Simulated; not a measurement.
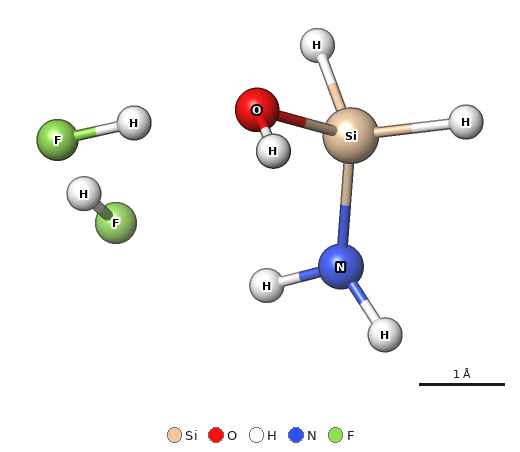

**Figure 1.** The structure as given in the input (ball-and-stick view, seen at a tilt).

Run report: SiNH$_{7}$OF$_{2}$, nudged elastic band

- system: SiNH$_{7}$OF$_{2}$
- method: RKS BLYP/def2-SVP

It belongs to a series of runs on one base structure; here: band between the two ends.

**The program's output**
```
Engine: dft, x86_64-unknown-linux-gnu
Functional definition: BLYP
  parameter beta = 0.0042
  parameter a = 0.04918
  parameter b = 0.132
  parameter c = 0.2533
  parameter d = 0.349
  exchange = b88_x(beta = beta)
  correlation = lyp_c(a = a, b = b, c = c, d = d)
1213 factors; their error is unknown
mean field evaluation 1: about -16939.5147 eV, gradient 8.9e1 eV
mean field evaluation 2: about -16896.9968 eV, gradient 1.6e2 eV
mean field evaluation 4: about -16953.1524 eV, gradient 1.4e1 eV
mean field evaluation 8: about -16953.4721 eV, gradient 1.5e-1 eV
mean field evaluation 16: about -16953.4035 eV, gradient 1.5e-3 eV
mean field -16953.40348538 eV, -623.0260866579 hartree, gradient 6.2e-5 eV, S^2 0.000000; 0 other end points of the search recorded, 0 dependent functions left out
the calculation of the forces begins
reference -16953.40381614 eV, -623.0260988132 hartree; 27, 27 occupied and 82, 82 virtual orbitals, 1213 factors
1213 factors; their error is unknown
mean field evaluation 32: about -16953.7076 eV, gradient 1.2e-2 eV
mean field -16953.70762987 eV, -623.0372637620 hartree, gradient 7.1e-5 eV, S^2 0.000000; 0 other end points of the search recorded, 0 dependent functions left out
[... from here on the field's lines of each further geometry are left out, up to the last ...]
NEB iter   1: max|band force component| = 4.286e1 eV/Å  barrier→ = 9.2080 eV  barrier← = 9.5121 eV  Δτ_max = 0.1977 Å  (196 SCF iters)
NEB iter   2: max|band force component| = 3.481e0 eV/Å  barrier→ = 2.0554 eV  barrier← = 2.3596 eV  Δτ_max = 0.1987 Å  (157 SCF iters)
NEB iter   3: max|band force component| = 1.844e0 eV/Å  barrier→ = 1.1618 eV  barrier← = 1.4660 eV  Δτ_max = 0.2000 Å  (163 SCF iters)
NEB iter   4: max|band force component| = 1.315e0 eV/Å  barrier→ = 0.8823 eV  barrier← = 1.1864 eV  Δτ_max = 0.1958 Å  (159 SCF iters)
NEB iter   5: max|band force component| = 2.157e0 eV/Å  barrier→ = 0.7359 eV  barrier← = 1.0401 eV  Δτ_max = 0.0992 Å  (150 SCF iters)
NEB iter   6: max|band force component| = 2.654e0 eV/Å  barrier→ = 0.5689 eV  barrier← = 0.8731 eV  Δτ_max = 0.0501 Å  (151 SCF iters)
NEB iter   7: max|band force component| = 1.495e0 eV/Å  barrier→ = 0.5622 eV  barrier← = 0.8663 eV  Δτ_max = 0.1019 Å  (142 SCF iters)
NEB iter   8: max|band force component| = 6.190e-1 eV/Å  barrier→ = 0.6095 eV  barrier← = 0.9136 eV  Δτ_max = 0.1496 Å  (143 SCF iters)
NEB iter   9: max|band force component| = 4.479e-1 eV/Å  barrier→ = 0.6197 eV  barrier← = 0.9239 eV  CI = image 2  Δτ_max = 0.1972 Å  (141 SCF iters)
NEB iter  10: max|band force component| = 5.539e-1 eV/Å  barrier→ = 0.5260 eV  barrier← = 0.8301 eV  CI = image 2  Δτ_max = 0.0989 Å  (141 SCF iters)
NEB iter  11: max|band force component| = 4.487e-1 eV/Å  barrier→ = 0.5048 eV  barrier← = 0.8089 eV  CI = image 2  Δτ_max = 0.2000 Å  (141 SCF iters)
NEB iter  12: max|band force component| = 5.194e-1 eV/Å  barrier→ = 0.4408 eV  barrier← = 0.7450 eV  CI = image 2  Δτ_max = 0.1003 Å  (150 SCF iters)
NEB iter  13: max|band force component| = 4.791e-1 eV/Å  barrier→ = 0.4152 eV  barrier← = 0.7194 eV  CI = image 2  Δτ_max = 0.1007 Å  (141 SCF iters)
NEB iter  14: max|band force component| = 3.853e-1 eV/Å  barrier→ = 0.4039 eV  barrier← = 0.7080 eV  CI = image 2  Δτ_max = 0.0996 Å  (143 SCF iters)
NEB iter  15: max|band force component| = 2.803e-1 eV/Å  barrier→ = 0.4015 eV  barrier← = 0.7056 eV  CI = image 2  Δτ_max = 0.1022 Å  (144 SCF iters)
NEB iter  16: max|band force component| = 4.896e-1 eV/Å  barrier→ = 0.3989 eV  barrier← = 0.7030 eV  CI = image 2  Δτ_max = 0.0504 Å  (145 SCF iters)
NEB iter  17: max|band force component| = 1.684e-1 eV/Å  barrier→ = 0.3960 eV  barrier← = 0.7001 eV  CI = image 2  Δτ_max = 0.0515 Å  (143 SCF iters)
NEB iter  18: max|band force component| = 9.514e-2 eV/Å  barrier→ = 0.3956 eV  barrier← = 0.6997 eV  CI = image 2  Δτ_max = 0.0181 Å  (141 SCF iters)
NEB iter  19: max|band force component| = 5.152e-2 eV/Å  barrier→ = 0.3954 eV  barrier← = 0.6995 eV  CI = image 2  Δτ_max = 0.0303 Å  (148 SCF iters)
the calculation of the forces begins
reference -16953.66975053 eV, -623.0358717220 hartree; 27, 27 occupied and 82, 82 virtual orbitals, 1213 factors
1213 factors; their error is unknown
mean field evaluation 896: about -16953.0082 eV, gradient 1.4e-3 eV
mean field -16953.00815177 eV, -623.0115584157 hartree, gradient 8.5e-6 eV, S^2 0.000000; 1 other end points of the search recorded, 0 dependent functions left out
the calculation of the forces begins
reference -16953.00848716 eV, -623.0115707413 hartree; 27, 27 occupied and 82, 82 virtual orbitals, 1213 factors
NEB iter  20: max|band force component| = 3.118e-2 eV/Å  barrier→ = 0.3953 eV  barrier← = 0.6995 eV  CI = image 2  Δτ_max = 0.0000 Å  (275 SCF iters)
```

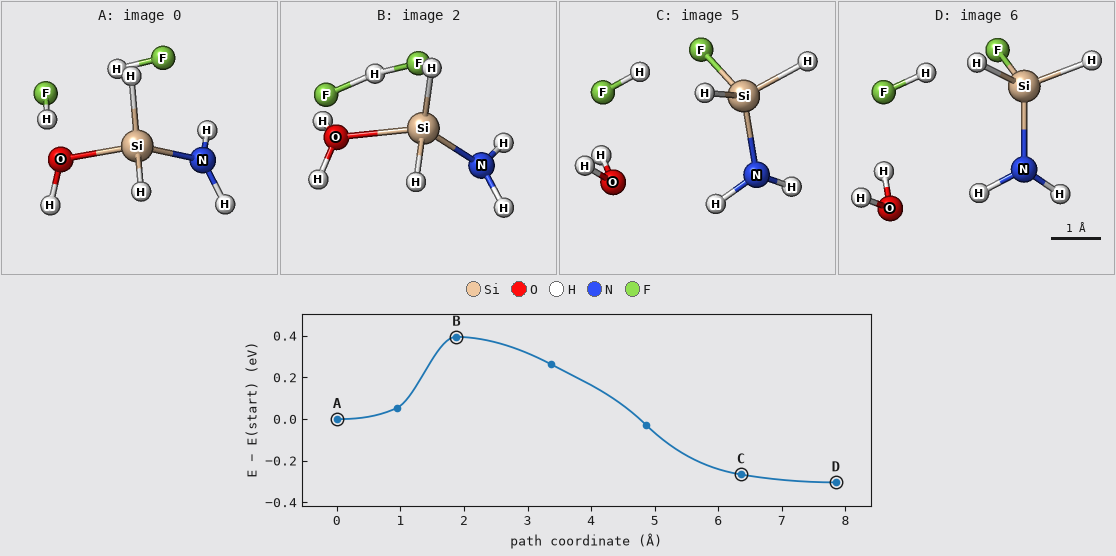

**Figure 2.** Images of the last band (counted from 0; ball-and-stick, seen at a tilt) above the energy along the path; the line is a cubic interpolation that uses the forces. The highest image is number 2, 0.395 eV above the start and 0.699 eV above the end (the climbing image); the end lies 0.304 eV below the start. The path is 7.84 Å long. The band converged in 20 iterations.

```
Total energy: -16953.00848716 eV, -623.0115707413 hartree
Atom 0 at    -0.279154    -0.887482     0.070222 Å, force    -0.001934     0.000371     0.003478 eV/Å
Atom 1 at    -0.642095     0.537750     1.193606 Å, force     0.004986     0.004751     0.005079 eV/Å
Atom 2 at    -1.741786    -1.308992     0.115258 Å, force    -0.006290     0.003380     0.000594 eV/Å
Atom 3 at     0.420995    -1.952943     0.839424 Å, force     0.005417     0.001905    -0.000641 eV/Å
Atom 4 at    -0.164496    -0.590701    -1.624026 Å, force     0.006684    -0.001049    -0.017793 eV/Å
Atom 5 at     1.494475     1.101692     0.440282 Å, force    -0.001960     0.011255     0.003370 eV/Å
Atom 6 at     1.555396    -0.006051     0.125785 Å, force    -0.000522    -0.009564     0.002089 eV/Å
Atom 7 at     0.076572     1.425870     1.129402 Å, force    -0.001107    -0.000218     0.001443 eV/Å
Atom 8 at     1.078508     2.104538     0.862699 Å, force     0.000427    -0.007497    -0.005729 eV/Å
Atom 9 at    -1.587642     0.781432     1.197064 Å, force    -0.002792    -0.005420    -0.002376 eV/Å
Atom 10 at     0.713560    -0.362366    -2.091940 Å, force    -0.000992     0.001591     0.003874 eV/Å
Atom 11 at    -0.924133    -0.842646    -2.257773 Å, force    -0.001917     0.000494     0.006612 eV/Å
Dipole moment:    -0.484526     0.085266    -0.194569 e Å
this run last wrote the band of iteration 20 to [file]
```

**The last band as extended XYZ (Å, eV, eV/Å)**
```
12
Properties=species:S:1:pos:R:3:forces:R:3 image=0 energy=-16953.40348
Si   -0.7036   -1.0233    0.1749   -0.0161  -0.0237  -0.0224
O    -0.9673    0.4254    1.1194   -0.0119   0.0232   0.0106
H    -2.0158   -1.7422    0.1557    0.0074   0.0039   0.0002
H     0.3492   -1.6873    0.9855    0.0011  -0.0022  -0.0003
N    -0.1972   -0.7578   -1.4417    0.0121  -0.0232   0.0270
H     1.8762    1.0951    0.0982    0.0027   0.0060   0.0015
F     2.2315    0.4787   -0.5595   -0.0039   0.0011  -0.0007
H     0.2349    1.3393    1.2345   -0.0038   0.0053   0.0086
F     1.0663    1.8799    1.1728    0.0063  -0.0003  -0.0066
H    -1.7539    0.9449    0.8598    0.0048  -0.0063   0.0033
H     0.7204   -0.3097   -1.5735    0.0040  -0.0012  -0.0194
H    -0.8406   -0.6430   -2.2261   -0.0028   0.0173  -0.0020
12
Properties=species:S:1:pos:R:3:forces:R:3 image=1 energy=-16953.35089
Si   -0.5792   -0.9915    0.1118   -0.0542  -0.0173   0.0135
O    -0.7756    0.4347    1.1189   -0.0254  -0.0257  -0.0116
H    -1.9561   -1.5796    0.1251   -0.0391  -0.0485  -0.0010
H     0.4103   -1.8147    0.8468   -0.0040   0.0244  -0.0006
N    -0.2025   -0.7264   -1.5427   -0.0086  -0.0256   0.0127
H     1.7712    1.0460    0.2968    0.0516  -0.0138  -0.0240
F     2.0192    0.1886   -0.0945    0.0833   0.0371  -0.0395
H     0.2224    1.5273    1.1135    0.0289   0.0226  -0.0028
F     0.9866    2.1587    0.9747   -0.0179   0.0082   0.0216
H    -1.6895    0.7774    1.1303   -0.0191  -0.0007  -0.0129
H     0.7109   -0.3524   -1.8117    0.0013   0.0043   0.0501
H    -0.9173   -0.6681   -2.2690    0.0034   0.0351  -0.0054
12
Properties=species:S:1:pos:R:3:forces:R:3 image=2 energy=-16953.00815
Si   -0.2792   -0.8875    0.0702   -0.0019   0.0004   0.0035
O    -0.6421    0.5377    1.1936    0.0050   0.0048   0.0051
H    -1.7418   -1.3090    0.1153   -0.0063   0.0034   0.0006
H     0.4210   -1.9529    0.8394    0.0054   0.0019  -0.0006
N    -0.1645   -0.5907   -1.6240    0.0067  -0.0010  -0.0178
H     1.4945    1.1017    0.4403   -0.0020   0.0113   0.0034
F     1.5554   -0.0061    0.1258   -0.0005  -0.0096   0.0021
H     0.0766    1.4259    1.1294   -0.0011  -0.0002   0.0014
F     1.0785    2.1045    0.8627    0.0004  -0.0075  -0.0057
H    -1.5876    0.7814    1.1971   -0.0028  -0.0054  -0.0024
H     0.7136   -0.3624   -2.0919   -0.0010   0.0016   0.0039
H    -0.9241   -0.8426   -2.2578   -0.0019   0.0005   0.0066
12
Properties=species:S:1:pos:R:3:forces:R:3 image=3 energy=-16953.14021
Si   -0.0183   -1.1976   -0.0902    0.0494  -0.0485  -0.0114
O    -0.9029    0.8796    1.5678   -0.0498   0.0477   0.0771
H    -1.4504   -1.1976    0.3182    0.0461   0.0084   0.0463
H     0.5570   -2.5171    0.3152    0.0243  -0.0962  -0.1018
N    -0.0587   -0.7217   -1.7442    0.0113  -0.0269  -0.0515
H     1.4350    1.3100    0.5592   -0.0189   0.0670   0.0144
F     1.2737   -0.2697    0.4959   -0.0390  -0.0438   0.0615
H    -0.2418    1.5889    1.3809   -0.0451   0.0362   0.0393
F     1.2649    2.2483    0.6851    0.0405   0.0021  -0.0416
H    -1.7148    1.1916    1.1249   -0.0199   0.0741  -0.0073
H     0.7750   -0.5844   -2.3185    0.0118  -0.0380  -0.0303
H    -0.9185   -0.7301   -2.2941   -0.0107   0.0179   0.0054
12
Properties=species:S:1:pos:R:3:forces:R:3 image=4 energy=-16953.43088
Si    0.0704   -1.3294   -0.0946    0.0106  -0.0518  -0.0100
O    -1.1903    1.2450    0.7707   -0.0797   0.0887  -0.2012
H    -1.2465   -1.3863    0.5835    0.0462  -0.0384   0.0645
H     0.7775   -2.6403   -0.0110    0.0567  -0.0361  -0.0820
N    -0.1301   -0.8626   -1.7358   -0.0104  -0.0325   0.0124
H     1.4448    1.2496    0.7252   -0.0082  -0.0179   0.0473
F     1.1823   -0.3607    0.7348   -0.0042  -0.0152   0.0658
H    -0.3977    1.7828    1.0018   -0.0352   0.0573  -0.0993
F     1.3664    2.2009    0.8003    0.0297  -0.0155   0.0281
H    -1.6666    1.1350    1.6130    0.0096  -0.0189   0.1322
H     0.6616   -0.8207   -2.3825   -0.0317  -0.0518  -0.0263
H    -0.8717   -0.2132   -2.0054    0.0166   0.1321   0.0687
12
Properties=species:S:1:pos:R:3:forces:R:3 image=5 energy=-16953.66941
Si    0.2248   -1.4351   -0.0528    0.0078   0.0010   0.0132
O    -1.2781    1.4052    0.3011    0.0001   0.0037  -0.0245
H    -0.8755   -1.6090    0.9325    0.0116  -0.0098   0.0131
H     0.9420   -2.7039   -0.3683    0.0064  -0.0064  -0.0133
N    -0.3300   -0.7194   -1.5034   -0.0032   0.0160   0.0066
H     1.4572    1.0776    0.9511    0.0026  -0.0078   0.0109
F     1.3975   -0.5296    0.7773    0.0050  -0.0059  -0.0030
H    -0.4217    1.8210    0.5676   -0.0078   0.0026  -0.0144
F     1.3012    2.0227    1.0070   -0.0046  -0.0085   0.0092
H    -1.7454    1.2823    1.1498   -0.0009   0.0057  -0.0171
H     0.2182   -0.7482   -2.3663   -0.0196   0.0030   0.0013
H    -0.8901    0.1365   -1.3957    0.0026   0.0062   0.0182
12
Properties=species:S:1:pos:R:3:forces:R:3 image=6 energy=-16953.70763
Si    0.4392   -1.5171   -0.0636    0.0059   0.0112  -0.0041
O    -1.3466    1.7966   -0.0580    0.0025  -0.0008  -0.0155
H    -0.3848   -1.7097    1.1636   -0.0008  -0.0021   0.0004
H     1.0345   -2.7701   -0.6069    0.0004   0.0010  -0.0006
N    -0.4564   -0.6930   -1.2604    0.0092   0.0053  -0.0019
H     1.4490    0.8275    1.0736    0.0014   0.0026  -0.0056
F     1.7832   -0.6427    0.5051   -0.0139  -0.0124  -0.0067
H    -0.4870    1.9034    0.4186    0.0014  -0.0012   0.0008
F     1.0258    1.6370    1.3723    0.0001   0.0048   0.0091
H    -1.9811    1.6457    0.6699   -0.0076   0.0004   0.0116
H    -0.1256   -0.6590   -2.2290   -0.0049  -0.0069   0.0102
H    -0.9500    0.1814   -0.9851    0.0063  -0.0018   0.0024
```

The run was set up as follows.

**Input file**
```yaml
crystal:
  periodic: [false, false, false]
  atoms:
    - { symbol: Si, position_ang: [-0.703561, -1.023348, 0.174934] }
    - { symbol: O, position_ang: [-0.967329, 0.425405, 1.119377] }
    - { symbol: H, position_ang: [-2.015814, -1.742177, 0.155733] }
    - { symbol: H, position_ang: [0.349214, -1.687281, 0.985489] }
    - { symbol: "N", position_ang: [-0.197151, -0.757759, -1.441657] }
    - { symbol: H, position_ang: [1.876151, 1.095143, 0.098171] }
    - { symbol: F, position_ang: [2.231529, 0.478658, -0.559518] }
    - { symbol: H, position_ang: [0.234944, 1.339328, 1.234487] }
    - { symbol: F, position_ang: [1.066331, 1.879889, 1.172835] }
    - { symbol: H, position_ang: [-1.753864, 0.944949, 0.859796] }
    - { symbol: H, position_ang: [0.720387, -0.309671, -1.573541] }
    - { symbol: H, position_ang: [-0.840638, -0.643035, -2.226103] }
basis:
  gaussian: { orbitals: def2-SVP }
hamiltonian:
  xc: blyp
neb:
  order_check: false
  images: 5
  f_tol: 0.05
  max_iterations: 60
  final_atoms:
    - { symbol: Si, position_ang: [0.43919386, -1.51710344, -0.06363511] }
    - { symbol: O, position_ang: [-1.34662277, 1.796633, -0.0580195] }
    - { symbol: H, position_ang: [-0.38480684, -1.70968747, 1.16355184] }
    - { symbol: H, position_ang: [1.03453375, -2.77014493, -0.60693597] }
    - { symbol: "N", position_ang: [-0.45644874, -0.69300151, -1.26040912] }
    - { symbol: H, position_ang: [1.44901256, 0.8274744, 1.07359906] }
    - { symbol: F, position_ang: [1.78320414, -0.64266291, 0.50513184] }
    - { symbol: H, position_ang: [-0.48701986, 1.90343364, 0.41862914] }
    - { symbol: F, position_ang: [1.02578512, 1.6370499, 1.37231286] }
    - { symbol: H, position_ang: [-1.98105377, 1.64568944, 0.66987952] }
    - { symbol: H, position_ang: [-0.125571, -0.65901449, -2.22900284] }
    - { symbol: H, position_ang: [-0.95000744, 0.18143538, -0.98509871] }
  initial_path:
    images:
      - { positions_ang: [[-0.703561, -1.023348, 0.174934], [-0.967329, 0.425405, 1.119377], [-2.015814, -1.742177, 0.155733], [0.349214, -1.687281, 0.985489], [-0.197151, -0.757759, -1.441657], [1.876151, 1.095143, 0.098171], [2.231529, 0.478658, -0.559518], [0.234944, 1.339328, 1.234487], [1.066331, 1.879889, 1.172835], [-1.753864, 0.944949, 0.859796], [0.720387, -0.309671, -1.573541], [-0.840638, -0.643035, -2.226103]] }
      - { positions_ang: [[-0.55772171, -1.02162641, 0.13654991], [-0.89175853, 0.47629101, 1.17294708], [-1.90451902, -1.64140682, 0.14359874], [0.38952051, -1.78840249, 0.93729941], [-0.20813239, -0.66350226, -1.48316897], [1.76724516, 1.08115037, 0.20448821], [1.9938728, 0.28096789, -0.3201312], [0.19224001, 1.39588192, 1.19417173], [1.0782536, 1.95360213, 1.04396239], [-1.7018631, 0.9328333, 0.91534351], [0.69306994, -0.28255439, -1.71927973], [-0.85000827, -0.72313325, -2.22577808]] }
      - { positions_ang: [[-0.41188243, -1.01990481, 0.09816582], [-0.81618806, 0.52717703, 1.22651715], [-1.79322404, -1.54063665, 0.13146448], [0.42982702, -1.88952397, 0.88910983], [-0.21911378, -0.56924552, -1.52468094], [1.65833932, 1.06715775, 0.31080541], [1.7562166, 0.08327777, -0.0807444], [0.14953602, 1.45243584, 1.15385647], [1.09017621, 2.02731526, 0.91508978], [-1.64986219, 0.92071759, 0.97089101], [0.66575287, -0.25543779, -1.86501847], [-0.85937854, -0.80323151, -2.22545315]] }
      - { positions_ang: [[-0.26604314, -1.01818322, 0.05978173], [-0.74061759, 0.57806304, 1.28008723], [-1.68192906, -1.43986647, 0.11933022], [0.47013352, -1.99064546, 0.84092024], [-0.23009517, -0.47498877, -1.56619292], [1.54943348, 1.05316512, 0.41712262], [1.5185604, -0.11441234, 0.1586424], [0.10683203, 1.50898976, 1.1135412], [1.10209881, 2.1010284, 0.78621717], [-1.59786129, 0.90860189, 1.02643852], [0.63843581, -0.22832118, -2.0107572], [-0.86874881, -0.88332976, -2.22512823]] }
      - { positions_ang: [[-0.03096414, -1.18448996, 0.01864279], [-0.94261932, 0.98425303, 0.83405165], [-1.24955499, -1.5298068, 0.4674041], [0.65826693, -2.25047861, 0.3583015], [-0.30554636, -0.54765968, -1.46426499], [1.51595984, 0.97793488, 0.6359481], [1.60677498, -0.29049587, 0.27413888], [-0.0911186, 1.64047105, 0.88190385], [1.07666092, 1.9463689, 0.9815824], [-1.72559211, 1.15429774, 0.90758552], [0.38376687, -0.37188562, -2.08350575], [-0.89583502, -0.52840805, -1.81178506]] }
      - { positions_ang: [[0.20411486, -1.3507967, -0.02249616], [-1.14462105, 1.39044302, 0.38801608], [-0.81718092, -1.61974714, 0.81547797], [0.84640034, -2.51031177, -0.12431724], [-0.38099755, -0.6203306, -1.36233705], [1.4824862, 0.90270464, 0.85477358], [1.69498956, -0.46657939, 0.38963536], [-0.28906923, 1.77195234, 0.65026649], [1.05122302, 1.7917094, 1.17694763], [-1.85332294, 1.39999359, 0.78873252], [0.12909794, -0.51545005, -2.15625429], [-0.92292123, -0.17348633, -1.39844189]] }
      - { positions_ang: [[0.43919386, -1.51710344, -0.06363511], [-1.34662277, 1.796633, -0.0580195], [-0.38480684, -1.70968747, 1.16355184], [1.03453375, -2.77014493, -0.60693597], [-0.45644874, -0.69300151, -1.26040912], [1.44901256, 0.8274744, 1.07359906], [1.78320414, -0.64266291, 0.50513184], [-0.48701986, 1.90343364, 0.41862914], [1.02578512, 1.6370499, 1.37231286], [-1.98105377, 1.64568944, 0.66987952], [-0.125571, -0.65901449, -2.22900284], [-0.95000744, 0.18143538, -0.98509871]] }
```

Launched with:
```bash
dft run input.yaml --threads 2 --pin off --max-ram 3072MiB --backend cpu --events-out ev --progress --plain --runs-dir out
```

**Results in brief**

```csv
quantity,value
outcome,converged
"highest image above the start",0.395 eV
"highest image above the end",0.700 eV
hardware,"2 threads of Intel Xeon (Sapphire Rapids), 16 GiB of memory available, shared host"
wall time,2.7 min (CPU time 5.1 min)
peak memory,0.16 GiB
```

**Remarks**

Whether the highest image is a saddle point, and of what order, was not checked.
